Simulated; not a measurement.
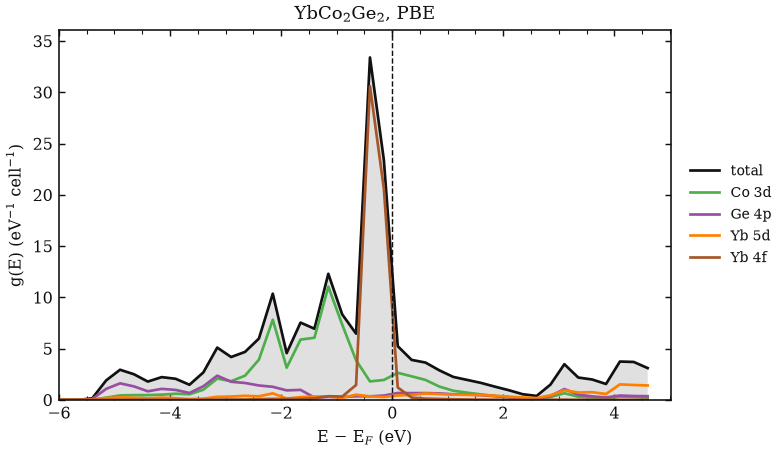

Density of states of YbCo2Ge2, space group I4/mmm (No. 139), 5 atoms in the cell, a structure borrowed from another compound. Computed with an electronic-structure code: DFT with PBE, PAW plane waves, spin-polarised, 5×5×4 k mesh, 420 eV cutoff, cold smearing of 0.079 eV. Energies are counted from the Fermi level. The partial curves are projected on Löwdin-orthogonalised atomic shells.

It is a metal. The density of states at the Fermi level isn't well fixed here: it changes fast, and within 0.3 eV it runs from 4.2 to 29 per eV and cell. Over the range shown, the centre of the Co 3d weight lies 1.2 eV below the Fermi level, and about 80 % of the shell is filled. The tallest peak in the window is at −0.4 eV; by projected weight it is Yb 4f almost alone.

The structure was built from a prototype or by substitution, so it need not be a known phase. The atoms aren't at rest in this cell (largest force 0.8 eV/Å), so the relaxed material can differ. The run started without moments. Spin-orbit coupling is left out, which matters for Yb.

Cost: the run behind this (5 atoms in its input) took 62 s on one thread (processor not recorded). The program was a development build.
